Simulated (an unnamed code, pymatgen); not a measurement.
## Powder pattern of Y3VC

```
sample
1.0
    4.8650654200     0.0000000000     0.0000000000
    0.0000000000     4.8650654200     0.0000000000
    0.0000000000     0.0000000000     4.8650654200
Y V C
3 1 1
Direct
0.00000000 0.50000000 0.50000000
0.50000000 0.00000000 0.50000000
0.50000000 0.50000000 0.00000000
0.00000000 0.00000000 0.00000000
0.50000000 0.50000000 0.50000000
```

A made-up structure: cell and coordinates come from a PBEsol relaxation of a made-up starting structure.

Q: Which lines appear with neutrons of λ = 2.0775 Å between 5° and 150°, and how strong are they (lines of intensity 2 or more; no thermal factor)?

| 2θ (°) | d (Å) | I | hkl |
| --- | --- | --- | --- |
| 24.656 | 4.8651 | 38.1 | 100 |
| 43.408 | 2.8088 | 21.5 | 111 |
| 50.558 | 2.4325 | 41.1 | 200 |
| 57.035 | 2.1757 | 33.9 | 210 |
| 74.300 | 1.7201 | 46.6 | 220 |
| 79.664 | 1.6217 | 26.9 | 221, 300 |
| 90.167 | 1.4669 | 23.1 | 311 |
| 95.399 | 1.4044 | 24.5 | 222 |
| 100.677 | 1.3493 | 17.9 | 320 |
| 117.309 | 1.2163 | 17.9 | 400 |
| 123.365 | 1.1800 | 37.0 | 322, 410 |
| 137.081 | 1.1161 | 25.8 | 331 |
| 145.436 | 1.0879 | 100.0 | 420 |

The strongest lines are 420 at 145.44°, 220 at 74.30° and 200 at 50.56°. These are simulated lines (pymatgen; kinematic powder neutron diffraction, constant wavelength, bound coherent scattering lengths of natural elements, Lorentz factor 1/(sin² θ cos θ), nuclear scattering alone).

Intensity goes as |F|² × multiplicity × Lorentz factor, with F = Σ b exp(−B s²) × Σ exp 2πi(hx + ky + lz) over the elements, s = sin θ/λ (b in fm):

| hkl | s (Å⁻¹) | Y: b·T × phase sum | V: b·T × phase sum | C: b·T × phase sum | abs F | m | L | I |
| --- | --- | --- | --- | --- | --- | --- | --- | --- |
| 420 | 0.460 | 7.75 × (3.00) | -0.38 × (1.00) | 6.65 × (1.00) | 29.5 | 24 | 3.7 | 100.0 |
| 320 | 0.371 | 7.75 × (-1.00) | -0.38 × (1.00) | 6.65 × (-1.00) | 14.8 | 24 | 2.6 | 18.0 |
| 400 | 0.411 | 7.75 × (3.00) | -0.38 × (1.00) | 6.65 × (1.00) | 29.5 | 6 | 2.6 | 17.8 |

For 420, |F| is 97 % of what all atoms in phase would give; for 320 it is 49 %.

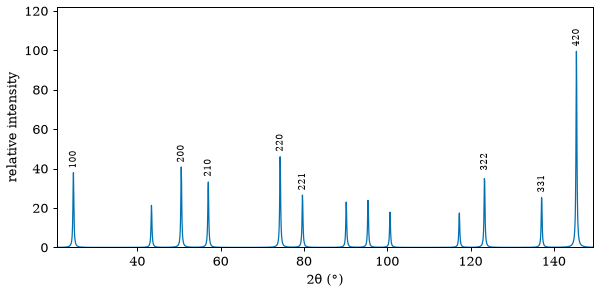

The lines, drawn with a common width; the strongest carry their indices.

Measured cost of the runs behind these results (Y3VC), all on 4 threads of AMD EPYC 7B13 (Zen 3), shared host:

| program | run | level | atoms | k-mesh | cutoff | wall time |
| --- | --- | --- | --- | --- | --- | --- |
| pymatgen | neutron powder pattern | – | – | – | – | 1.6 s |
| unnamed code | cell relaxation | PBEsol, spin-polarised | 5 | 6×6×6 | 420 eV | 9.8 s |

[Logs are printed without paths, hosts, clocks, repeated set-up lines and the standing remarks that a program may print on its own settings, such as how far it seeks lower states.]

[A formula made up here can match a known compound.]
